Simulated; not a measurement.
## Run report: Ga₄N₄O, geometry relaxation (part 1 of 3)

The run: geometry relaxation of Ga₄N₄O (slab, 9 atoms in the cell). Method and program: DFT PBE+D3(BJ), scalar-relativistic, plane waves, PAW, PAW set soft_1, spin-polarised.

The input holds or restrains some coordinates. Forces given for the steps count only the free coordinates.

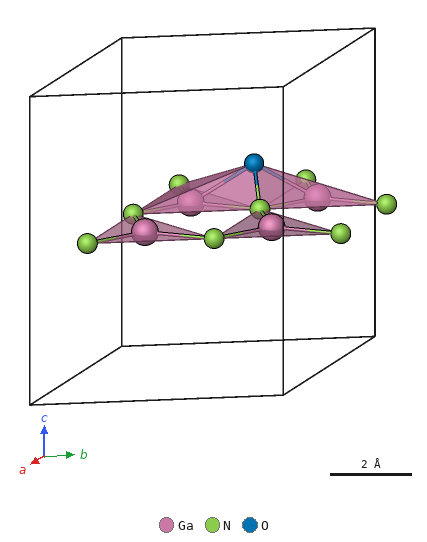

*The structure as given in the input (polyhedral view of the cell of the calculation, with the vacuum cut short, seen slightly off an axis; polyhedra are completed across the faces of the cell). An atom can appear more than once, as a periodic image.*

### Results in brief

- outcome: converged under the restraints of the input
- electrons treated: 78
- free energy: −17233.4577 eV
- work function, top face: 5.06 eV
- work function, bottom face: 3.76 eV
- Fermi energy: −1.766 eV
- gap on the k-point mesh: 2.03 eV
- net moment of the cell: 0.00 μB
- integrated absolute moment: 0.00 μB
- final volume: 552.08 Å³
- work function (upper face): 5.06 eV
- largest force (length of the vector) at the end, held atoms and coordinates included: 1.889 eV/Å
- hardware: 2 threads of Arm Neoverse V2, 24 GiB of memory available, shared host
- wall time: 4.7 min (CPU time 9.3 min)
- peak memory: 1.1 GiB

### Notes

The program warns: some starting moments were not kept; the exchange-correlation potential is rough where the density is thin.

### The input
```yaml
crystal:
  lattice:
    - [6.4131457183, 0.0, 0.0]
    - [-3.2065728592, 5.5539471103, 0.0]
    - [0.0, 0.0, 15.5]
  atoms:
    - { symbol: Ga, position: [0.1666666667, 0.3333333333, 0.2580645161] }
    - { symbol: Ga, position: [0.1666666667, 0.8333333333, 0.2580645161] }
    - { symbol: Ga, position: [0.6666666667, 0.3333333333, 0.2580645161] }
    - { symbol: Ga, position: [0.6666666667, 0.8333333333, 0.2580645161] }
    - { symbol: "N", position: [0.3333333333, 0.1666666667, 0.2580645161] }
    - { symbol: "N", position: [0.3333333333, 0.6666666667, 0.2580645161] }
    - { symbol: "N", position: [0.8333333333, 0.1666666667, 0.2580645161] }
    - { symbol: "N", position: [0.8333333333, 0.6666666667, 0.2580645161] }
    - { symbol: O, position: [0.1666666667, 0.5833333333, 0.319332251], spin: 2.0 }
basis:
  ecutwfc: 420
kpoints:
  mp_grid: { grid: [6, 6, 1] }
hamiltonian:
  xc: pbe
  pseudopotentials: { kind: paw, paw: { folder: soft_1 } }
  dispersion: d3bj
scf:
  occupations: { method: gaussian, width: 0.05 }
output:
  forces: true
  eigenvalues: true
  populations: true
  write_density: true
  write_potential: true
  elf: true
  volumetric_format: npy
magnetization:
  spin_polarized: true
relax:
  adjacent_minimum: "off"
  f_tol: 0.025
  max_steps: 16
  constraints: [{ sites: [0, 1, 2, 3, 4, 5, 6, 7] }, { sites: [8], fix: xy }]
efield:
  axis: 3
  dipole_correction: true
  ramp_width: 0.04
```

Run as:
```bash
dft run input.yaml --threads 2 --pin off --max-ram 6144MiB --backend cpu --events-out ev --progress --plain --runs-dir out
```

### Log
```
Engine: dft, aarch64-unknown-linux-gnu
Pseudopotentials: kind: paw
Pseudopotential: Ga, paw, valence charge 13, recommended cutoff 420 eV (normal), [file]
Pseudopotential: N, paw, valence charge 5, recommended cutoff 420 eV (normal), [file]
Pseudopotential: O, paw, valence charge 6, recommended cutoff 420 eV (normal), [file]
Functional definition: PBE
  parameter kappa = 0.804
  parameter beta = 0.06672455060314922
  exchange = pbe_x(kappa = kappa, mu = beta*pi^2/3)
  correlation = pbe_c(beta = beta)
Crystal: 9 atoms, lattice volume = 552.083 Å³
Basis set: ecut = 420 eV, 10863 PW (Γ), exchange–correlation on 90×90×216 points (8 copies of the dense FFT grid, shifted against one another)
Bands: 49, of which v1, the nominal top of the filled ones, is band 39 counted from 1 (38 counted from 0)
Symmetry: 2 space group operations
k-points: 13 of 36 (time reversal used)
Non-local potential: Ga, projectors of the file, l = 0: 2, l = 1: 2, l = 2: 3, l = 3: 1
Non-local potential: N, projectors of the file, l = 0: 2, l = 1: 2, l = 2: 1
Non-local potential: O, projectors of the file, l = 0: 2, l = 1: 2, l = 2: 1
PAW form: soft (Blöchl's): semilocal exchange-correlation on the pseudo side does not see the compensation charge
PAW one-centre angular grid: Ga, 590 points (default); XC on 64 Gauss nodes
PAW one-centre angular grid: N, 110 points (default); XC on 64 Gauss nodes
PAW one-centre angular grid: O, 110 points (default); XC on 64 Gauss nodes
Initial density: superposition of atomic densities (neutral atoms: chi_scale 0, normalization atom)
Starting moments: Σ|m| = 2 μB on 1 of 9 sites
Initial wavefunctions: pseudopotential atomic-orbital guess
Functional: x = pbe(κ = 0.804, μ = 0.2195149727645171), c = pbe(β = 0.06672455060314922)
SCF iter   1: F=—  HF=-17241.984103 eV  |F-HF|=—  |Δ(HF+E_count)|=         —  Δρ=5.15e-2 (↑3.97e-2 ↓5.15e-2)  dr2=4.03e1  dr2_m=2.84e0  M=0.000 μB ∫|m|=0.401 μB  β_m=0.30  ethr=3.10e-3  p=-0.000 e·Å  D=-5.11e-6 V/Å  ΔV_dip=0.00 eV  dr2_dipole=4.37e-2  V_vac-E_F(+/−)=7.35/7.35 eV  ⟨swp⟩=7.3  Hψ=5702  notcnv=0  defer=1
efield: sawtooth ramp at fractional position 0.7687 (placed from the atoms, in the widest stretch of the axis that holds none; the zero of the levels goes with the place), width 0.0400; the density the first Hamiltonian is built on has a dipole p = -0.000 e·Å; the dipole correction subtracts the counter field D = -5.11e-6 V/Å, which shifts the + side's vacuum level by +0.00 eV against the − side's; the planar-averaged density in the ramp window peaks in size at 5.7e-6 e/Å³
preconditioner: auto → Resta (q_TF=auto, 1.969 Å⁻¹)  ε∞=1.8  [insulator: Δε(μ)=2.783 eV  Ē_g=15.859 eV  σ=0.050 eV  W_gap=1.00  n_scr=56 (ndim 8)  ℏωp=14.0 eV  f_vac=0.704  D(μ)=0.00/eV (n_scr^D=0)  ε∞_Penn≈1.8  vacuum switching on, ρ_ref=1.8e-2 e/Å³]
spin=Collinear: Resta preconditioning applied to the charge; magnetization (m = ρ↑ − ρ↓) channel mixes plain (no charge-response kernel on spin).
SCF iter   2: F=—  HF=-17232.144941 eV  |F-HF|=—  |Δ(HF+E_count)|=    9.84e0  Δρ=2.48e-2 (↑1.94e-2 ↓2.48e-2)  dr2=3.95e0  dr2_m=1.51e0  M=0.000 μB ∫|m|=0.334 μB  β_m=0.30  ethr=3.10e-3  p=-0.104 e·Å  D=-3.39e-2 V/Å  ΔV_dip=0.53 eV  dr2_dipole=9.43e-4  V_vac-E_F(+/−)=5.73/5.20 eV  ⟨swp⟩=3.5  Hψ=3113  notcnv=0  defer=54  κ⁻¹=1.0e0(r=1)
SCF iter   3: F=—  HF=-17231.675617 eV  |F-HF|=—  |Δ(HF+E_count)|=   4.69e-1  Δρ=1.53e-2 (↑1.53e-2 ↓1.50e-2)  dr2=7.18e-1  dr2_m=8.20e-1  M=0.000 μB ∫|m|=0.272 μB  β_m=0.30  ethr=3.10e-3  p=-0.126 e·Å  D=-4.14e-2 V/Å  ΔV_dip=0.64 eV  dr2_dipole=1.05e-3  V_vac-E_F(+/−)=4.86/4.22 eV  ⟨swp⟩=2.9  Hψ=2090  notcnv=0  defer=62  κ⁻¹=1.4e-2(r=2)
SCF iter   4: F=—  HF=-17231.769578 eV  |F-HF|=—  |Δ(HF+E_count)|=   9.40e-2  Δρ=1.01e-2 (↑1.01e-2 ↓9.74e-3)  dr2=1.20e-1  dr2_m=4.54e-1  M=0.000 μB ∫|m|=0.213 μB  β_m=0.30  ethr=9.21e-4  p=-0.099 e·Å  D=-3.24e-2 V/Å  ΔV_dip=0.50 eV  dr2_dipole=9.66e-5  V_vac-E_F(+/−)=4.44/3.94 eV  ⟨swp⟩=3.6  Hψ=2373  notcnv=0  defer=62  κ⁻¹=2.4e-3(r=3)
SCF iter   5: F=—  HF=-17231.853754 eV  |F-HF|=—  |Δ(HF+E_count)|=   8.42e-2  Δρ=7.31e-3 (↑7.31e-3 ↓6.92e-3)  dr2=6.51e-3  dr2_m=2.54e-1  M=0.000 μB ∫|m|=0.166 μB  β_m=0.30  ethr=1.53e-4  p=-0.100 e·Å  D=-3.29e-2 V/Å  ΔV_dip=0.51 eV  dr2_dipole=5.41e-5  V_vac-E_F(+/−)=4.19/3.68 eV  ⟨swp⟩=3.4  Hψ=2234  notcnv=0  defer=62  κ⁻¹=2.5e-4(r=4)
SCF iter   6: F=—  HF=-17231.899694 eV  |F-HF|=—  |Δ(HF+E_count)|=   4.59e-2  Δρ=5.38e-3 (↑5.32e-3 ↓5.38e-3)  dr2=1.79e-3  dr2_m=1.44e-1  M=0.000 μB ∫|m|=0.130 μB  β_m=0.30  ethr=8.35e-6  p=-0.104 e·Å  D=-3.42e-2 V/Å  ΔV_dip=0.53 eV  dr2_dipole=8.60e-6  V_vac-E_F(+/−)=4.23/3.70 eV  ⟨swp⟩=2.0  Hψ=2400  notcnv=0  defer=62
Mixer restart at iter 6: flushing history
spin-set hold released at iteration 6 (site moments contracting): the magnetisation degrees of freedom join the quasi-Newton model from the next iteration; the mixer history was flushed
SCF iter   7: F=—  HF=-17231.925438 eV  |F-HF|=—  |Δ(HF+E_count)|=   2.57e-2  Δρ=4.05e-3 (↑4.04e-3 ↓4.05e-3)  dr2=7.28e-4  dr2_m=8.26e-2  M=0.000 μB ∫|m|=0.102 μB  β_m=0.65  ethr=2.30e-6  p=-0.106 e·Å  D=-3.47e-2 V/Å  ΔV_dip=0.54 eV  dr2_dipole=3.18e-7  V_vac-E_F(+/−)=4.24/3.71 eV  ⟨swp⟩=2.3  Hψ=2312  notcnv=0  defer=62
density mixer auto → msr1: gapped (density of states about μ 0.07 of a free-electron gas's, 56 screened modes)
SCF iter   8: F=—  HF=-17231.959887 eV  |F-HF|=—  |Δ(HF+E_count)|=   3.44e-2  Δρ=3.60e-4 (↑3.36e-4 ↓3.60e-4)  dr2=1.91e-3  dr2_m=2.51e-4  M=0.000 μB ∫|m|=0.010 μB  β_m=0.57  ethr=9.34e-7  p=-0.103 e·Å  D=-3.39e-2 V/Å  ΔV_dip=0.52 eV  dr2_dipole=2.14e-5  V_vac-E_F(+/−)=4.26/3.74 eV  ⟨swp⟩=3.4  Hψ=3581  notcnv=0  defer=58
SCF iter   9: F=—  HF=-17231.959578 eV  |F-HF|=—  |Δ(HF+E_count)|=   3.10e-4  Δρ=1.74e-4 (↑1.74e-4 ↓1.65e-4)  dr2=1.21e-4  dr2_m=1.21e-4  M=0.000 μB ∫|m|=0.007 μB  β_m=0.65  ethr=9.34e-7  p=-0.106 e·Å  D=-3.48e-2 V/Å  ΔV_dip=0.54 eV  dr2_dipole=2.86e-7  V_vac-E_F(+/−)=4.25/3.71 eV  ⟨swp⟩=2.0  Hψ=2280  notcnv=0  defer=58
SCF iter  10: F=—  HF=-17231.959681 eV  |F-HF|=—  |Δ(HF+E_count)|=   1.03e-4  Δρ=7.79e-5 (↑6.98e-5 ↓7.79e-5)  dr2=3.64e-5  dr2_m=2.06e-5  M=0.000 μB ∫|m|=0.003 μB  β_m=0.70  ethr=1.56e-7  p=-0.106 e·Å  D=-3.48e-2 V/Å  ΔV_dip=0.54 eV  dr2_dipole=2.33e-7  V_vac-E_F(+/−)=4.25/3.72 eV  ⟨swp⟩=2.0  Hψ=2232  notcnv=0  defer=58
SCF iter  11: F=—  HF=-17231.959699 eV  |F-HF|=—  |Δ(HF+E_count)|=   1.87e-5  Δρ=4.08e-5 (↑4.08e-5 ↓3.81e-5)  dr2=2.85e-5  dr2_m=2.32e-6  M=0.000 μB ∫|m|=0.001 μB  β_m=0.58  ethr=2.00e-8  p=-0.106 e·Å  D=-3.46e-2 V/Å  ΔV_dip=0.54 eV  dr2_dipole=7.78e-8  V_vac-E_F(+/−)=4.26/3.72 eV  ⟨swp⟩=24.2  Hψ=14220  notcnv=0
iter 12 did not close the SCF: its close was put off for a magnetic moment that had not settled (scf_convergence_deferred on its scf_iter line)
SCF iter  12: F=-17231.959693 eV  HF=-17231.959696 eV  |F-HF|=2.67e-6  |Δ(HF+E_count)|=   3.70e-6  Δρ=1.62e-5 (↑1.62e-5 ↓1.16e-5)  dr2=3.26e-6  dr2_m=3.56e-7  M=0.000 μB ∫|m|=0.000 μB  β_m=0.52  ethr=2.00e-8  p=-0.106 e·Å  D=-3.47e-2 V/Å  ΔV_dip=0.54 eV  dr2_dipole=4.59e-8  V_vac-E_F(+/−)=4.25/3.72 eV  ⟨swp⟩=12.3  Hψ=10248  notcnv=0
iter 13 did not close the SCF: its close was put off for a magnetic moment that had not settled (scf_convergence_deferred on its scf_iter line)
SCF iter  13: F=-17231.959695 eV  HF=-17231.959695 eV  |F-HF|=5.43e-8  |Δ(HF+E_count)|=   4.60e-7  Δρ=3.89e-6 (↑3.89e-6 ↓3.45e-6)  dr2=1.03e-7  dr2_m=4.54e-8  M=0.000 μB ∫|m|=0.000 μB  β_m=0.68  ethr=4.18e-9  p=-0.106 e·Å  D=-3.47e-2 V/Å  ΔV_dip=0.54 eV  dr2_dipole=1.47e-9  V_vac-E_F(+/−)=4.25/3.72 eV  ⟨swp⟩=9.6  Hψ=9339  notcnv=0
SCF iter  14: F=-17231.959695 eV  HF=-17231.959695 eV  |F-HF|=1.60e-8  |Δ(HF+E_count)|=   2.72e-8  Δρ=1.58e-6 (↑1.58e-6 ↓6.34e-7)  dr2=1.26e-8  dr2_m=4.68e-9  M=0.000 μB ∫|m|=0.000 μB  ethr=1.32e-10  p=-0.106 e·Å  D=-3.47e-2 V/Å  ΔV_dip=0.54 eV  dr2_dipole=1.70e-10  V_vac-E_F(+/−)=4.25/3.72 eV  ⟨swp⟩=7.0  Hψ=8352  notcnv=0
WARN: the starting moments were not kept: the SCF closed with an absolute magnetisation of 7.2e-5 μB, where they sum to 2 μB in size (1 site). That is at most 0.1 of that sum. Measured as dr2_m measures the in/out step, that magnetisation stands 1.2e-9 eV from none, at or under the dr2_threshold of 1.6e-5 eV: it is no larger than a step whose dr2_m would equal this threshold. The system may hold no moment; this SCF shows only that its start led to no more than that. To try another start: raise the starting moments (crystal.atoms[].spin, magnetization.per_species, magnetization.initial_magnetization, or on a non-collinear deck that types none of these the spinor_matrix: blocks that start its atoms; where the total moment is fixed, keep their sum and leave initial_magnetization as it is; typed ones take the place of any that the run laid by itself, positive ones on a crystal's lanthanoids without a Hubbard term where scf.initial_density.shell_occupations: [] is typed) or, if the notice of its spin-set hold's release reads "site moments contracting" or "site moments show no strong build", lengthen the hold (scf.mixing.spin_hold: { on: { confirm: 4 } }). Each may lead to a state that holds a moment. A second SCF, from the converged charge density, with the starting moments and any scf.initial_density.shell_occupations laid on it anew, would have followed, and was not run: the deck does not ask for one (magnetization.retry_lost_moments is false, the default). To let it run, set magnetization.retry_lost_moments: true and run the deck again, where that key's refused combinations let it; where memory then withholds it, that run's warning says so.
SCF 1 converged in 14 iterations: F = -17231.959695 eV  dr2 = 1.26e-8
  greatest PAW one-centre occupation: 0.996 electrons in one spin orbital (limit 2), on the Ga atom at site 0 (counted from 0), in its partial waves of l = 2
relax step   1: F+E_penalty+E_count = -17231.95969513 eV  Δ(F+E_penalty+E_count) = +0.000e0 eV  max|allowed force component| = 8.911e0 eV/Å  Δτ_max = 0.0000 Å  (14 SCF iters, dr2 threshold 1.56e-5 eV, accepted)
Initial density: handed on by an earlier stage of this run
Starting moments: Σ|m| = 2 μB on 1 of 9 sites; this step starts from the density that it was given
Initial wavefunctions: those handed on with the density
iter 1 solved again at ethr=2.55e-4 eV; its pass at ethr=3.10e-3 eV (dr2=1.99e-1 eV) is discarded
```
